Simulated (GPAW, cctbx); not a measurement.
# Spherical atoms fitted to a bonded crystal: MgNi₃C

MgNi₃C, cubic, space group Pm3̄m (No. 221); a = 3.833 Å. X-ray intensities were simulated from a density by PBE in GPAW (a 550 eV cutoff and 6 × 6 × 6 k-points), with known thermal motion and noise (60,000 counts for the strongest reflection, and 0.5 % on top), and then refined in cctbx with spherical atoms, as is usual. The goodness of fit tells how far the misfit exceeds the noise, for three ranges of the data; d is the spacing of the reflecting planes.

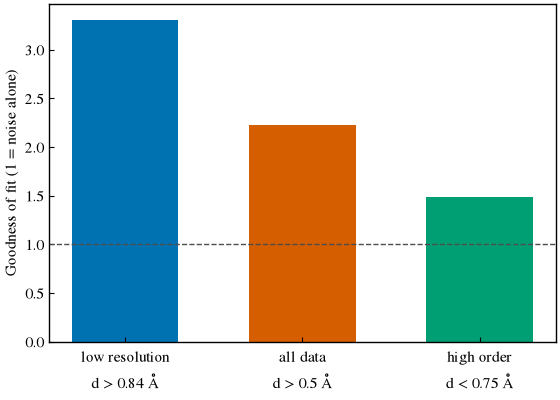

With the low-resolution data alone the goodness of fit is 3.3, with the high-order data 1.5. Electrons moved by bonding scatter mostly to low angles, and spherical atoms can't follow them there. In all three fits the displacement parameters stay within 5 % or three standard uncertainties of the true ones.

| data | unique reflections | goodness of fit | R1 (%) |
| --- | --- | --- | --- |
| low resolution | 21 | 3.30 | 0.42 |
| all data | 72 | 2.23 | 0.41 |
| high order | 44 | 1.49 | 0.34 |

Run times and hardware (MgNi3C), on shared hosts:

| program | run | level | atoms | k-mesh | cutoff | hardware | runs | wall time |
| --- | --- | --- | --- | --- | --- | --- | --- | --- |
| GPAW | SCF and density | PBE, spin-polarised | 5 | 6×6×6 | 550 eV | 4 MPI ranks of Arm Neoverse V1 | 1 | 26 s |
| cctbx | simulated reflections | – | – | – | – | 1 thread of Arm Neoverse V1 | 1 | 0.26 s |
| cctbx | refinement | – | – | – | – | 1 thread of Arm Neoverse V1 | 3 | 0.32 to 0.34 s each |

Each time is that of one step. Some steps read the files of earlier runs, which need not all be listed here.
